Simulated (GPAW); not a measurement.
# Charge redistribution in BeTe

BeTe (space group F4̄3m, No. 216), with a = 5.662 Å. Plotted is the PBE density from GPAW (a 450 eV cutoff and 7 × 7 × 7 k-points) minus the superposed densities of free spherical atoms, in a plane that holds the shortest Te–Be distance. The cell and the atoms were relaxed with PBE first. Red marks more electrons than in the free atoms, blue fewer; grey discs hide the 0.65 Å about each nucleus in or near the plane.

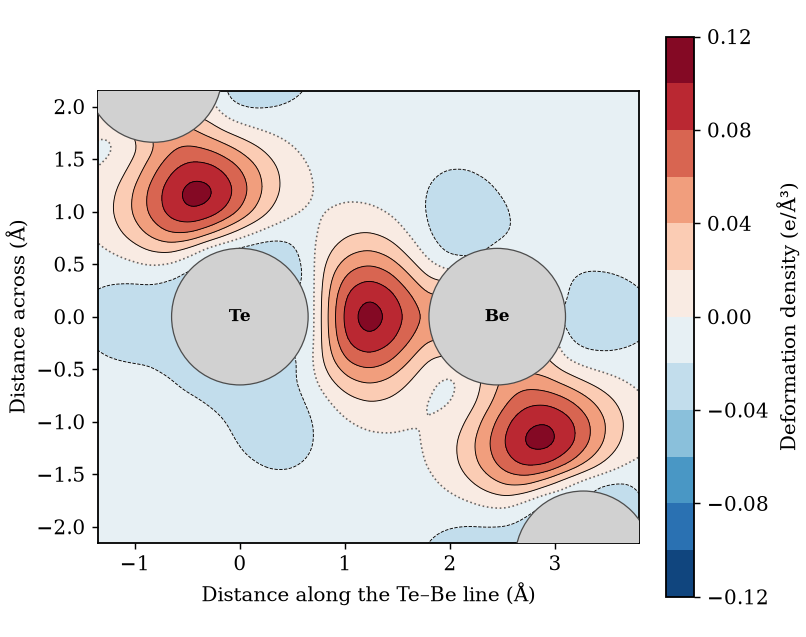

Te and Be are 2.45 Å apart, and the deformation density between them is highest about halfway, at 0.112 e/Å³. This pile-up between the nuclei is the sign of a covalent bond.

Unless a measurement is named, the values are calculated.

Measured cost: 9.2 s on 1 thread of Intel Xeon at 2.80GHz (Skylake/Cascade Lake), shared host (GPAW, SCF and density, PBE, BeTe, 2 atoms, k-mesh 7×7×7, cutoff 450 eV).
